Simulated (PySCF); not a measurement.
## C2HF3: NMR shielding calculation

- system: C2HF3 (Trifluoroethylene)
- method: GIAO PBE0/IGLO-III NMR shielding, non-relativistic, gas phase (PySCF 2.14.0)

The geometry comes from this level: PBE0-D3(BJ)/def2-SVP. Figures and captions count atoms from 1; the log counts them from 0 in places.

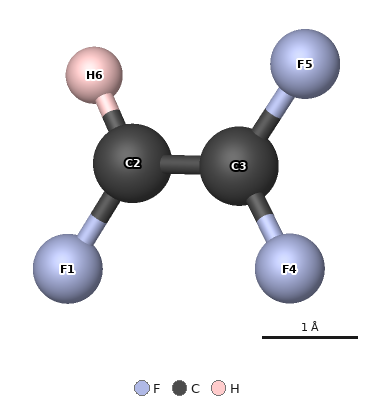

The input geometry (ball-and-stick view, seen at an oblique angle; atoms are numbered from 1 in the order of the input). Bond lengths as drawn: C–C 1.33 Å, C–F 1.31 to 1.33 Å and C–H 1.09 Å.

Key numbers:

| quantity | value |
| --- | --- |
| outcome | converged |
| total energy | −376.084080 hartree |
| HOMO | −7.55 eV |
| LUMO | 0.45 eV |
| dipole moment | 1.21 D |
| isotropic shielding, F | 273.0 to 388.6 ppm |
| isotropic shielding, C | 15.1 to 57.2 ppm |
| isotropic shielding, H | 24.8 ppm |
| hardware | 1 CPU thread, shared host |
| wall time | 13 s |
| peak memory | 0.71 GiB |

Input file:
```
{"job": {"kind": "nmr", "xc": "PBE0", "basis": "IGLO-III", "pop": true}, "charge": 0, "multiplicity": 1}
F      1.210845     0.641000    -1.137189
C      0.598236    -0.215883    -0.328975
C     -0.525608     0.113445     0.301121
F     -1.130231     1.266883     0.199004
F     -1.153839    -0.706972     1.106747
H      1.063727    -1.194483    -0.209982
```

The first line tells a small driver script what to run in PySCF; the rest is the geometry in Å.

Run as:
```bash
OMP_NUM_THREADS=1 python <driver script> task.json out
```

Output:
```
coarse grid: 6056 points
cycle   1  E = -375.9997685345  dE =  8.566e-01  |g| = 7.077e-01  |ddm| = 1.787e+00
cycle   2  E = -375.8979418124  dE =  1.018e-01  |g| = 1.085e+00  |ddm| = 6.298e-01
cycle   3  E = -376.0758298326  dE = -1.779e-01  |g| = 7.426e-02  |ddm| = 3.910e-01
cycle   4  E = -376.0763774204  dE = -5.476e-04  |g| = 4.776e-02  |ddm| = 4.683e-02
cycle   5  E = -376.0767308904  dE = -3.535e-04  |g| = 8.062e-03  |ddm| = 2.161e-02
cycle   6  E = -376.0767400720  dE = -9.182e-06  |g| = 2.964e-03  |ddm| = 4.190e-03
final grid: 62600 points
cycle   7  E = -376.0840740838  dE = -6.814e-05  |g| = 5.376e-03  |ddm| = 3.194e-02
cycle   8  E = -376.0840669824  dE =  7.101e-06  |g| = 7.755e-03  |ddm| = 6.303e-03
cycle   9  E = -376.0840800179  dE = -1.304e-05  |g| = 8.852e-04  |ddm| = 3.877e-03
cycle  10  E = -376.0840801540  dE = -1.362e-07  |g| = 3.577e-04  |ddm| = 5.830e-04
cycle  11  E = -376.0840801733  dE = -1.931e-08  |g| = 1.331e-04  |ddm| = 1.721e-04
cycle  12  E = -376.0840801758  dE = -2.463e-09  |g| = 1.005e-05  |ddm| = 4.933e-05
cycle  13  E = -376.0840801758  dE = -8.640e-12  |g| = 4.921e-06  |ddm| = 4.958e-06
```

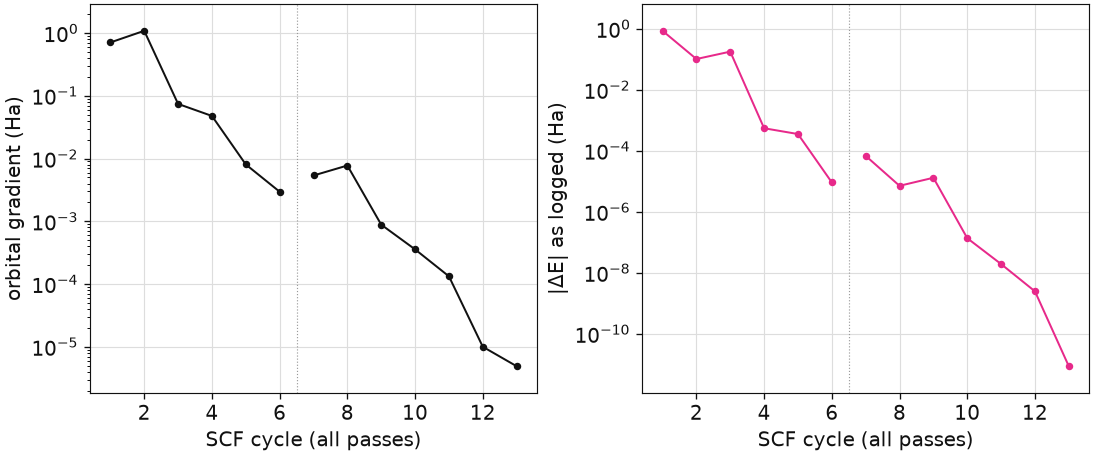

Convergence of the self-consistent field: orbital gradient and size of the energy change against the SCF cycle. The dotted line marks the change from a coarse to the final integration grid. The first 6 cycles use a coarse grid, the final grid takes over at cycle 7, and the field converges after 13 cycles in all.

```
converged SCF energy = -376.0840801758

GIAO shielding tensors (ppm)
atom      isotropic    diamagn.    paramagn.     s11        s22        s33       span
  0 F      388.582     466.688     -78.106    311.192    396.953    457.601    146.409
  1 C       57.226     251.109    -193.883      2.785     76.596     92.297     89.512
  2 C       15.056     252.630    -237.574    -59.228     45.654     58.743    117.970
  3 F      272.999     466.734    -193.735    237.953    281.867    299.176     61.223
  4 F      304.395     466.681    -162.286    272.976    300.405    339.803     66.827
  5 H       24.772      29.241      -4.470     22.654     22.932     28.729      6.075
```

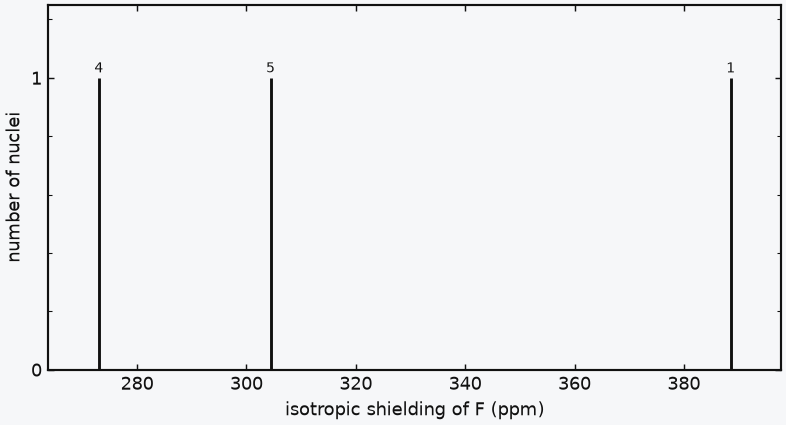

Isotropic shieldings of the fluorine nuclei in this fixed geometry, labelled by atom number; shielding grows to the right, so chemical shift grows to the left. The least shielded is F4 (273.0 ppm), the most shielded F1 (388.6 ppm).

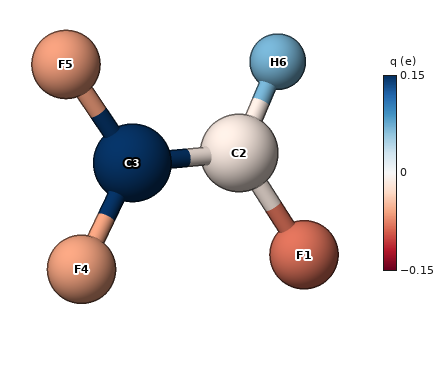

Hirshfeld charges, as the colour of each atom (ball-and-stick view, seen at a tilt; atoms are numbered from 1 in the order of the input). By element: F −0.08 to −0.06, C −0.01 to +0.15 and H +0.07 e.

Hardware: one thread of Arm Neoverse V1. The machine was shared with other jobs.
